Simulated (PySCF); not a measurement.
# Run report: SiHOF2, EPR calculation

The run: EPR calculation of SiHOF2, multiplicity 2, SMILES O[Si](F)F. Method and program: UKS B3LYP, IGLO-III on F O Si, pcH-1 on H, non-relativistic, mean-field spin-orbit, GIAO (PySCF 2.14.0).

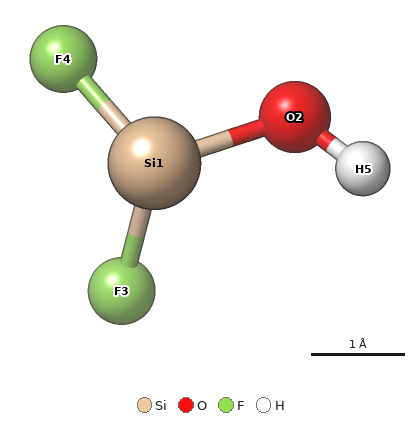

**Figure 1.** The structure as given in the input (ball-and-stick view, seen on its broad side; atoms are numbered from 1 in the order of the input).

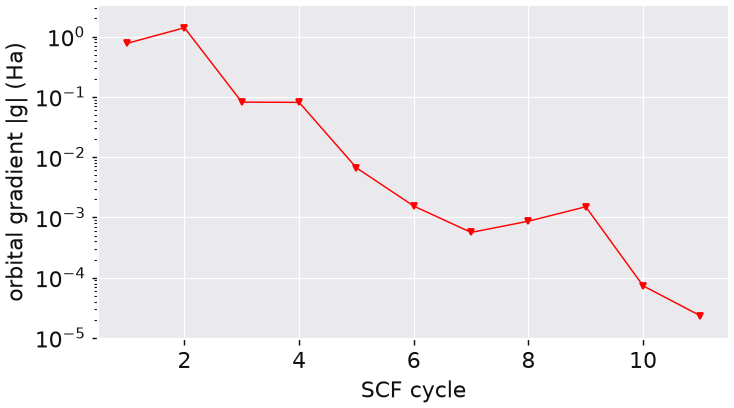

**Figure 2.** Convergence of the self-consistent field: orbital gradient |g| against the SCF cycle. All cycles printed in the log are drawn one after another.

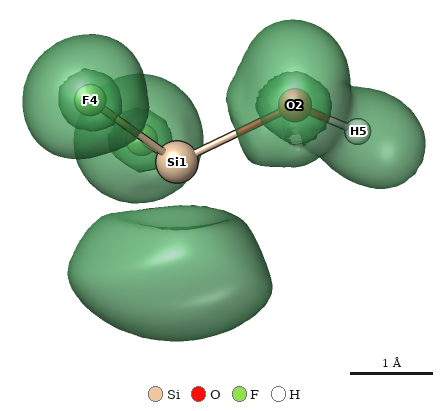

**Figure 3.** Isosurface of the ELF at 0.75 (green), seen from the side. Core shells and regions of very low density are left out. Values along some short contacts: Si–F (1.61 Å): the ELF peaks at about 0.85 between the atoms. Si–O (1.65 Å): the ELF peaks at about 0.90 between the atoms (a shared but strongly polarised pair).

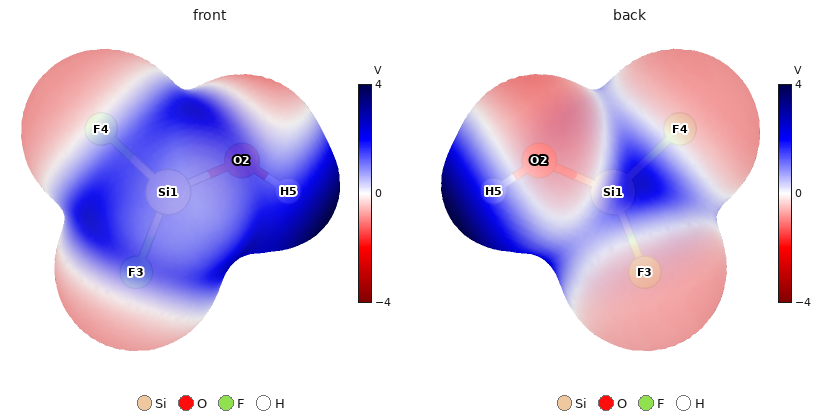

**Figure 4.** The molecular electrostatic potential painted on the density surface at 0.004 e/bohr³, seen at a tilt and from behind; red is negative and blue positive.

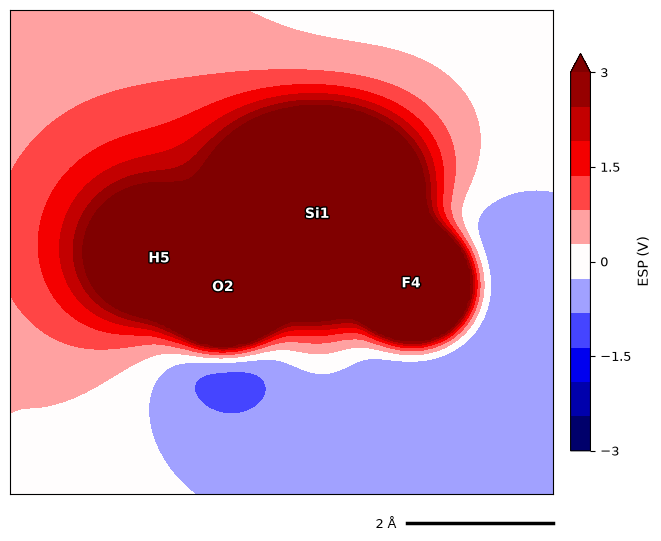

**Figure 5.** Molecular electrostatic potential on the plane of atoms O2, Si1 and F4. The section cuts through Si, O, F and H sites.

The input that produced these results follows, with the program's output.

Input
```
{"job": {"kind": "epr"}, "charge": 0, "multiplicity": 2}
Si    -0.450397     0.122673     0.374295
O      1.144293     0.020212    -0.018202
F     -1.313795    -0.979535    -0.438069
F     -0.930827     1.571293    -0.141839
H      1.611719    -0.790488     0.207234
```

The first line tells a small driver script what to run in PySCF; the rest is the geometry in Å.

Launched with:
```bash
OMP_NUM_THREADS=1 python <driver script> task.json out
```

What the program printed
```
UKS, coarse grid
  cycle   1  E = -565.10078097  |g| = 7.71e-01
  cycle   2  E = -564.63761796  |g| = 1.40e+00
  cycle   3  E = -565.29238316  |g| = 8.17e-02
  cycle   4  E = -565.29308850  |g| = 8.09e-02
  cycle   5  E = -565.29507544  |g| = 6.64e-03
  cycle   6  E = -565.29509390  |g| = 1.54e-03
  cycle   7  E = -565.29509437  |g| = 5.63e-04
UKS, final grid
  cycle   1  E = -565.29504198  |g| = 8.65e-04
  cycle   2  E = -565.29504155  |g| = 1.50e-03
  cycle   3  E = -565.29504220  |g| = 7.33e-05
  cycle   4  E = -565.29504220  |g| = 2.33e-05
E = -565.29504220 Eh   <S^2> = 0.7513 (exact 0.7500)
g shifts (ppm)      1          2          3
  rmc          -224       -224       -224
  gc            114        110         52
  oz_so       -2315      -1639       -397
  total       -2425      -1752       -569
hyperfine (MHz)  atom isotope    a_iso     a_fc   dipolar eigenvalues
    0  29Si   -1260.48   -1261.51   -111.09     55.04     56.06
    1   17O     -42.19     -42.18    -37.75     18.30     19.45
    2   19F     372.39     371.42   -136.33   -129.53    265.86
    3   19F     332.72     331.97   -124.95   -119.35    244.30
    4    1H      -8.44      -8.46    -11.33     -3.82     15.15
```

Key numbers

```csv
quantity,value
outcome,converged
total energy,−565.295042 hartree
⟨S²⟩,0.751
isotropic g,2.0007
hardware,"1 CPU thread, shared host"
wall time,22 s
peak memory,0.48 GiB
```

Hardware used: one thread of Arm Neoverse N1. The machine was shared with other jobs.
